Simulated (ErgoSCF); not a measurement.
**AlO (SMILES [O]=[Al]) at UKT3/6-31G(d,p) (spherical functions)**

What is the vertical ionisation energy of AlO at UKT3/6-31G** (spherical functions)? 

Program for the calculation: ErgoSCF 3.8.

7 further runs of the same task are left out: 4 that didn't finish, 3 set aside as unsound or not needed.

**1. The structure to begin with**

AlO: 2 atoms, total charge 0, spin state doublet. As SMILES, `[O]=[Al]`. The shape comes from GFN2-xTB, which is rough for such elements, and wasn't checked as a minimum.

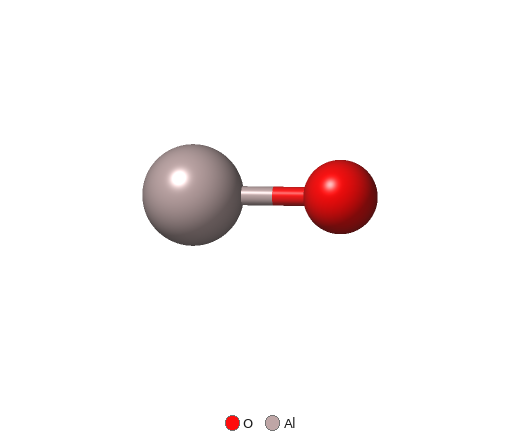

Viewed from a chosen angle; oxygen red, aluminium light grey.

**2. A single-point energy at UKT3/6-31G(d,p) (spherical functions)**

The input, input.xyz:

```xyz
2

O      0.000000     0.000000     0.000000
Al     0.000000     0.000000     1.570050
```

The input, job.ego:

```
set_nthreads(1)
molecule "input.xyz"
spin_polarization = 1
scf.output_mulliken_pop = 1
scf.max_number_of_iterations = 80
basis = "6-31Gss"
tmpdir = "."
scf.use_diagonalization = 1
run "KT3"
```

Launch:

```
$ ergo job.ego
```

The log of the run, shortened:

```text
[...]
INDF Weighted mixed functional:
[...]
INSC Energy   1 =       -165.09661302896
[...]
INDE E_LUMO =         -0.18078635077
[...]
INSC Energy  38 =       -320.62507474140  ( diff     -0.000000000003638 )
[...]
RESC CONVERGED after  38 iterations.
RESC FINAL ENERGY:       -320.62507474140
RESC FINAL <S2> =          0.75484903946
[...]
INSC SCF: dipole_moment_x [atomic units] =      -0.00000000
INSC SCF: dipole_moment_y [atomic units] =       0.00000000
INSC SCF: dipole_moment_z [atomic units] =       1.37843127
[...]
```

Wall time 3.9 s (1 thread of Arm Neoverse V2, shared host); peak memory 0.26 GiB.

**3. The singlet cation**

The input, mol.xyz:

```xyz
2
AlO
O      0.000000     0.000000     0.000000
Al     0.000000     0.000000     1.570050
```

The input, job.ego:

```
# AlO
set_nthreads(1)
molecule "mol.xyz"
basis = "6-31Gss"
charge = 1
tmpdir = "."
scf.output_mulliken_pop = 1
scf.max_number_of_iterations = 80
scf.force_unrestricted = 1
scf.use_diagonalization = 1
run "KT3"
```

Launch:

```
$ ergo < job.ego
```

The log of the run, shortened:

```text
[...]
INDF Weighted mixed functional:
[...]
INSC Energy   1 =       -159.78666149559
[...]
INDE E_LUMO =         -0.49586691752
[...]
INSC Energy  48 =       -320.25671901060  ( diff      0.000000000000341 )
[...]
RESC CONVERGED after  48 iterations.
RESC FINAL ENERGY:       -320.25671901060
RESC FINAL <S2> =          0.00000000000
[...]
INSC SCF: dipole_moment_x [atomic units] =      -0.00000000
INSC SCF: dipole_moment_y [atomic units] =      -0.00000000
INSC SCF: dipole_moment_z [atomic units] =       4.49982919
[...]
```

Wall time 4.8 s (1 thread of Arm Neoverse V2, shared host); peak memory 0.26 GiB.

**4. What came out**

Level: UKT3/6-31G** (spherical functions).

| quantity | value |
| --- | --- |
| doublet AlO: total energy | -320.62507 Eh |
| doublet AlO: dipole moment | 3.50 D |
| doublet AlO: ⟨S²⟩ | 0.755 |
| singlet cation: total energy | -320.25672 Eh |
| vertical ionisation energy (to the singlet cation) | 10.023 eV |

The vertical ionisation energy comes to 10.02 eV (967 kJ/mol). Only the singlet of the ionised species was computed; a triplet could lie lower.
